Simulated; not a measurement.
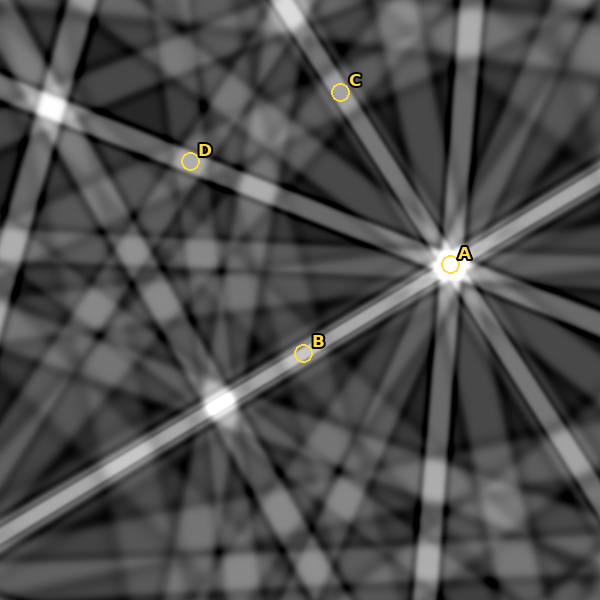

Simulated Kikuchi (electron backscatter) pattern at 20 kV: kinematic bands of width 2θ(Bragg) in gnomonic projection, seen from the camera side; the frame spans ±31° from its centre. Crystal: CmB₂, space group P6/mmm (No. 191), a = 3.328 Å, c = 4.044 Å (hexagonal axes). Structure: the geometry relaxed at fixed volume with DFT PBE+U, scalar-relativistic, plane waves, PAW; the starting structure was generated, so it need not be a known form of this composition.

Pole A is [110] and pole B is [320].

> Index the poles C and D.

C is [331], 22.1° from A and 28.9° from B. D is [321], 30.8° from A and 24.7° from B.

> Which band joins A and B, and how wide is it?

It comes from the planes common to both zones. The strongest order is 0 0 2 with d = 2.022 Å, so the band is 2θ = 2.4° wide (λ = 0.0859 Å). Other orders of the same planes (0 0 1, 0 0 4) lie on the same centre line with other widths.

Run time: the PBE+U fixed-volume relaxation behind this (3 atoms in its input) took 20 s (wall time) on 2 threads (processor not recorded). The program was a development build.
